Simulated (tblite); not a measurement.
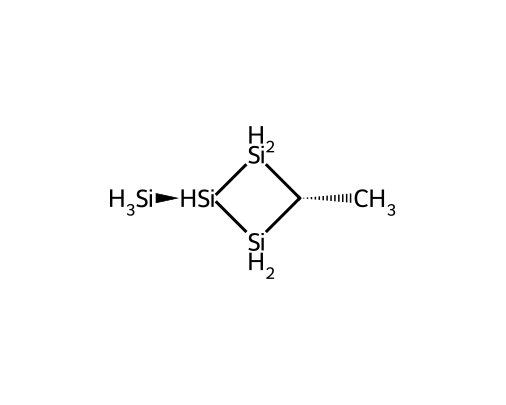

The picture comes from a calculation with tblite.

A structural formula.

Give its SMILES.

Answer. C[C@H]1[SiH2][Si@H]([SiH3])[SiH2]1

Give the formula, hydrogens included.

Answer. C2H12Si4.

An optimisation with GFN2-xTB gave a structure of which point group?

Answer. Cs.

Timing: the GFN2-xTB harmonic vibrations run behind this (18 atoms in its input) took 1.4 s on one thread of Intel Xeon at 2.7 GHz, with a peak memory of 0.18 GiB. The host was shared with other jobs.
